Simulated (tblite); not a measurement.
# GFN2-xTB run of SiNH3OF2 (SMILES N[Si](O)(F)F)

Aim: the energy difference between two shapes of SiNH3OF2 at GFN2-xTB, from 2 runs. Input form: a Python script.

The calculation is run with tblite 0.8.0.

32 further runs of the same task are left out: 32 set aside as unsound or not needed.

## (1) The system as given

SiNH3OF2 has 8 atoms, charge 0, and is taken as a singlet. As SMILES, `N[Si](O)(F)F`. Geometry: optimised at GFN2-xTB. This is one conformer, not always the lowest.

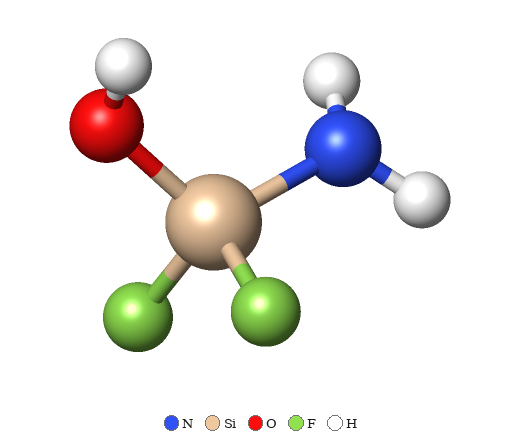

The structure, seen from a chosen angle (nitrogen blue, silicon light orange, oxygen red, fluorine green, hydrogen white).

## (2) The harmonic vibrations at GFN2-xTB

Input file input.xyz:

```xyz
8

N     -0.436308     1.099386     0.348699
Si     0.142504    -0.314006    -0.406429
O      0.342058    -1.544280     0.601549
F     -0.753181    -0.920648    -1.576293
F      1.499339     0.096499    -1.139310
H     -1.243319     1.054558     0.946783
H     -0.416874     1.968593    -0.157180
H      0.957981    -1.497101     1.326382
```

Input file job.py:

```python
import json
import numpy as np
from tblite.interface import Calculator
from tblite.interface import symbols_to_numbers
from ase.data import atomic_masses

symbols = list(map(str, np.loadtxt("input.xyz", skiprows=2, usecols=0, dtype=str, ndmin=1)))
numbers = np.array(symbols_to_numbers(symbols))
positions = np.loadtxt("input.xyz", skiprows=2, usecols=(1, 2, 3), ndmin=2) / 0.529177210903

calc = Calculator("GFN2-xTB", numbers, positions, charge=0, uhf=0)
calc.set("verbosity", 0)
calc.set("accuracy", 0.01)
wfn = calc.singlepoint()
h = 0.005  # bohr
n = positions.size
H, D = np.zeros((n, n)), np.zeros((n, 3))
for a in range(n):
    g, d = [], []
    for sign in (1, -1):
        x = positions.ravel().copy()
        x[a] += sign * h
        calc.update(x.reshape(-1, 3))
        y = calc.singlepoint()
        g.append(y.get('gradient').ravel())
        d.append(y.get('dipole'))
    H[a], D[a] = (g[0] - g[1]) / (2 * h), (d[0] - d[1]) / (2 * h)
mass = np.repeat(atomic_masses[numbers], 3)
H = (H + H.T) / 2 / np.sqrt(np.outer(mass, mass))
# project out translations and rotations
com = positions - atomic_masses[numbers] @ positions / atomic_masses[numbers].sum()
T = [np.tile(v, len(numbers)) for v in np.eye(3)] + [np.cross(com, v).ravel() for v in np.eye(3)]
U, sv, _ = np.linalg.svd((np.array(T) * np.sqrt(mass)).T)
Q = U[:, (sv > 1e-3 * sv.max()).sum():]
w, V = np.linalg.eigh(Q.T @ H @ Q)
freq = np.sign(w) * np.sqrt(np.abs(w)) * 5140.487
inten = (((Q @ V).T / np.sqrt(mass)) @ D) ** 2
inten = inten.sum(axis=1) * 974.88
print(f"E = {wfn.get('energy'):.8f} Eh, max gradient {np.abs(wfn.get('gradient')).max():.2e} Eh/bohr")
print("mode   frequency/cm^-1   IR/(km/mol)")
for i, (v, s) in enumerate(zip(freq, inten), 1):
    print(f"{i:4d} {v:14.2f} {s:14.3f}")
zpe = freq[freq > 0].sum() / 2 / 219474.63
print(f"imaginary modes: {(freq < -10).sum()}, zero-point energy {zpe:.6f} Eh = {zpe * 627.5095:.4f} kcal/mol")
out = {k: np.asarray(wfn.get(k)).tolist() for k in ("energy", "gradient", "charges", "dipole", "orbital-energies", "orbital-occupations")}
out.update(symbols=symbols, positions=(positions * 0.529177210903).tolist(), frequencies=freq.tolist(), intensities=inten.tolist(), zpe=zpe)
json.dump(out, open("results.json", "w"))
```

The run is started by

```bash
python job.py
```

Standard output:

```text
E = -19.89976577 Eh, max gradient 2.56e-05 Eh/bohr
mode   frequency/cm^-1   IR/(km/mol)
   1         156.06         20.671
   2         178.16         29.053
   3         217.61         27.304
   4         247.40         38.802
   5         271.13         51.112
   6         280.72         53.577
   7         297.84         92.415
   8         507.80        232.134
   9         759.40         24.168
  10         791.35        183.010
  11         805.35         18.295
  12         904.51        380.324
  13         968.91        297.277
  14        1020.72        330.898
  15        1505.86         86.282
  16        3501.04         12.266
  17        3533.89          2.131
  18        3690.15         47.093
imaginary modes: 0, zero-point energy 0.044738 Eh = 28.0738 kcal/mol
```

It took 0.86 s on 1 thread of Intel Xeon at 2.50GHz (Skylake/Cascade Lake), shared host.

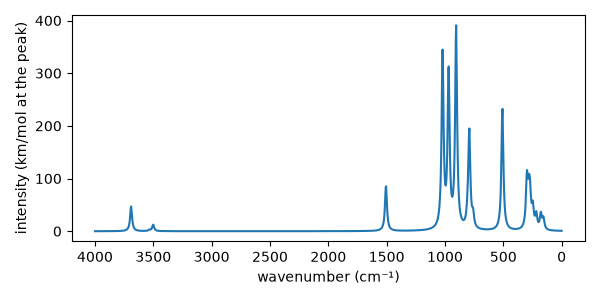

Harmonic infrared spectrum, unscaled, lines broadened by 10 cm⁻¹.

## (3) The distorted shape: energy and gradient at GFN2-xTB

Input file run.py:

```python
import json
import numpy as np
from tblite.interface import Calculator

symbols = ["N", "Si", "O", "F", "F", "H", "H", "H"]
numbers = np.array([7, 14, 8, 9, 9, 1, 1, 1])
positions = np.array([  # bohr
    [-1.033253, 0.598592, 1.244086],
    [0.085465, -1.996002, -0.226499],
    [0.534464, -4.325468, 1.704234],
    [-1.685776, -3.137775, -2.343937],
    [2.590864, -1.145059, -1.625463],
    [-2.589821, 0.520357, 2.333513],
    [-0.589028, 3.702729, -0.129068],
    [1.479327, -3.982105, 3.209590],
])

xtb = Calculator("GFN2-xTB", numbers, positions, charge=0, uhf=0)
xtb.set("accuracy", 0.1)
xtb.add("spin-polarization", 1.0)
res = xtb.singlepoint()

print(f"Total energy: {res.get('energy') * 27.211386:.8f} eV")
eps = np.atleast_2d(res.get("orbital-energies")) * 27.211386
occ = np.atleast_2d(res.get("orbital-occupations"))
filled = occ.sum(axis=0) if eps.shape[0] == 1 else occ[0]
homo = np.nonzero(filled > 0.5)[0].max()
print(f"HOMO {eps[0, homo]:.4f} eV")
if homo + 1 < eps.shape[1]:
    print(f"LUMO {eps[0, homo + 1]:.4f} eV, gap {eps[0, homo + 1] - eps[0, homo]:.4f} eV")
mu = res.get("dipole") * 2.541746
print(f"|mu|: {np.linalg.norm(mu):.4f} D, components " + " ".join(f"{c:.4f}" for c in mu))
q = res.get("charges")
g = res.get("gradient")
print("atom     charge      dE/dx        dE/dy        dE/dz   (Eh/bohr)")
for i, s in enumerate(symbols):
    print(f"{s:<2}{i + 1:<3} {q[i]:9.4f} {g[i, 0]:12.7f} {g[i, 1]:12.7f} {g[i, 2]:12.7f}")
print(f"gradient norm {np.linalg.norm(g):.6f} Eh/bohr")
out = {k: np.asarray(res.get(k)).tolist() for k in ("energy", "gradient", "charges", "dipole", "orbital-energies", "orbital-occupations")}
out.update(symbols=symbols, positions=(positions * 0.529177210903).tolist())
json.dump(out, open("results.json", "w"))
```

The run is started by

```bash
python run.py
```

Standard output:

```text
------------------------------------------------------------
  cycle        total energy    energy error   density error
------------------------------------------------------------
      1     -19.31622492407  -1.9417457E+01   2.2592074E-01
      2     -19.71345254507  -3.9722762E-01   1.4913953E-01
      3     -19.76189100938  -4.8438464E-02   7.1217343E-02
      4     -19.76552896676  -3.6379574E-03   3.4280221E-02
      5     -19.77558643090  -1.0057464E-02   1.2068203E-02
      6     -19.77598352363  -3.9709273E-04   6.3478023E-03
      7     -19.77592734721   5.6176429E-05   4.4636696E-03
      8     -19.77621766496  -2.9031776E-04   8.8456888E-04
      9     -19.77621752799   1.3697136E-07   3.1692587E-04
     10     -19.77621822007  -6.9207561E-07   1.5848546E-04
     11     -19.77621854358  -3.2351218E-07   2.6754640E-05
     12     -19.77621854525  -1.6745680E-09   8.4749471E-06
     13     -19.77621854545  -1.9594282E-10   3.3687261E-06
     14     -19.77621854551  -5.7131189E-11   1.0809239E-06
------------------------------------------------------------

 total:                                   0.014 sec
Total energy: -538.13831646 eV
HOMO -11.0416 eV
LUMO -9.3029 eV, gap 1.7386 eV
|mu|: 3.7417 D, components -0.5121 2.1022 3.0527
atom     charge      dE/dx        dE/dy        dE/dz   (Eh/bohr)
N 1     -0.3295   -0.0125324   -0.0587050    0.0146170
Si2      0.6620    0.0015197   -0.0009444   -0.0044240
O 3     -0.4405   -0.0022192   -0.0068931   -0.0008991
F 4     -0.2534    0.0029359    0.0052604    0.0070274
F 5     -0.2686   -0.0058819   -0.0002361    0.0036467
H 6      0.1720    0.0015113   -0.0104644    0.0049610
H 7      0.1431    0.0130297    0.0686047   -0.0281125
H 8      0.3149    0.0016369    0.0033778    0.0031835
gradient norm 0.099267 Eh/bohr
```

Wall time 0.33 s (1 thread of Intel Xeon at 2.50GHz (Skylake/Cascade Lake), shared host).

## (4) Summary of results

At GFN2-xTB:

| quantity | value |
| --- | --- |
| first shape: total energy | -19.89977 Eh |
| first shape: dipole moment | 3.57 D |
| first shape: HOMO energy | -11.33 eV |
| first shape: LUMO energy | -3.00 eV |
| first shape: HOMO–LUMO gap | 8.33 eV |
| first shape: largest force on an atom | 0.001 eV/Å |
| first shape: lowest harmonic wavenumber | 156 cm⁻¹ |
| first shape: highest harmonic wavenumber | 3690 cm⁻¹ |
| first shape: zero-point energy | 117.5 kJ/mol |
| distorted shape: total energy | -19.77622 Eh |
| distorted shape: dipole moment | 3.74 D |
| distorted shape: HOMO energy | -11.04 eV |
| distorted shape: LUMO energy | -9.30 eV |
| distorted shape: HOMO–LUMO gap | 1.74 eV |
| distorted shape: largest force on an atom | 3.871 eV/Å |
| energy change with the atoms displaced | 3.362 eV |

With the atoms displaced the energy rises by 3.36 eV (78 kcal/mol). All 18 modes (first shape) are real, so the shape is a minimum at this level. Mulliken charges (first shape) run from -0.44 on O3 to +0.68 on Si2. Mulliken charges (distorted shape) run from -0.44 on O3 to +0.66 on Si2.
